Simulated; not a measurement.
# F on Cr(100): the work function

The potential energy of an electron, averaged over planes parallel to the surface, for a clean slab of Cr(100) and one with F on its upper face (PBEsol). Zero is each slab's Fermi level.

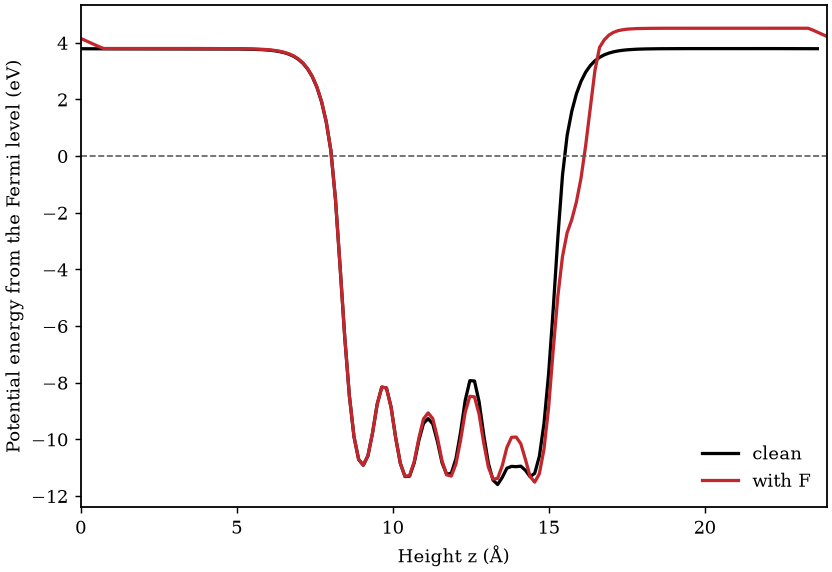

There is one F atom to 16.6 Å² of surface. F raises the work function of the covered face from 3.80 to 4.52 eV; the bare lower face of the same slab stays at 3.80 eV. A rise means that the layer carries a dipole with its negative end outwards, of 0.07 e Å for each adsorbate. The slopes at the cell's edges are the counter-step of the dipole correction.

Values given without a source come from calculations.

Wall times of the underlying runs (PBEsol, spin-polarised, cutoff 420 eV), all on 4 threads of Arm Neoverse V2, shared host:

| run | formula | atoms | k-mesh | wall time |
| --- | --- | --- | --- | --- |
| relaxation of atoms | Cr | 5 | 10×10×1 | 58 s |
| relaxation of atoms and DOS | Cr10F | 22 | 5×5×1 | 14 min |
